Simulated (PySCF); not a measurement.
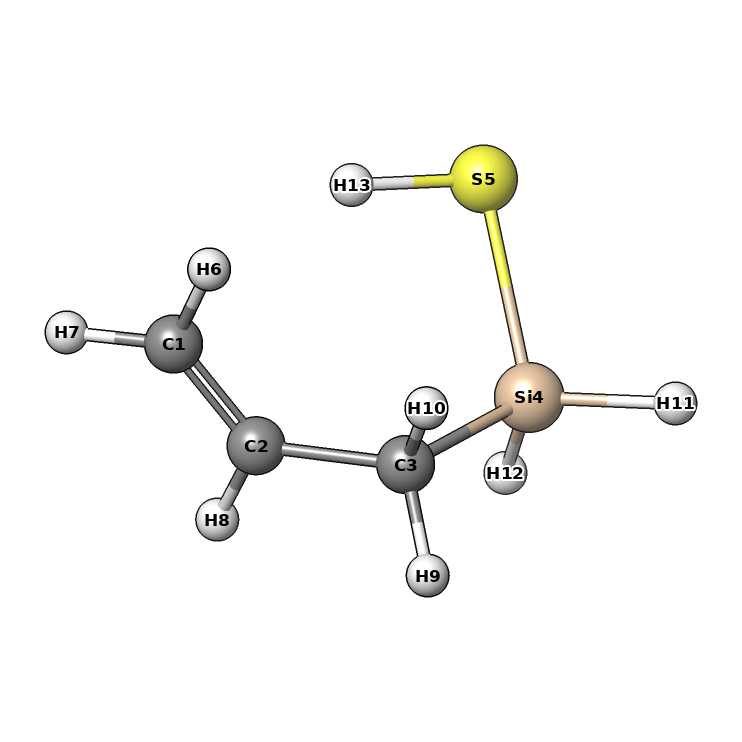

Computed geometry: GFN2-xTB optimisation. No frequency run is at hand to confirm it as a minimum. Method: delta-SCF UKS SCAN, pcX-2 on the ionised atom, pcseg-1 elsewhere, spin-free X2C (PySCF 2.14.0).

Give the core-electron binding energies (to vacuum; p and d levels without spin–orbit splitting) of C1 1s, C2 1s, C3 1s, Si4 1s, Si4 2p, S5 1s, S5 2p.

| atom | level | binding energy (eV) |
| --- | --- | --- |
| C1 | 1s | 290.1 |
| C2 | 1s | 290.8 |
| C3 | 1s | 290.6 |
| Si4 | 1s | 1846.8 |
| Si4 | 2p | 107.2 |
| S5 | 1s | 2476.7 |
| S5 | 2p | 169.3 |

The geometry is semi-empirical. Around Si such bond lengths and angles can be off by a tenth of an ångström or more and by several degrees, and values that hang on the shape move with them.

Run time: the PySCF run behind this (13 atoms in its input) took 2.6 min on one thread of Intel Xeon at 2.7 GHz, with a peak memory of 0.64 GiB. The host was shared with other jobs.
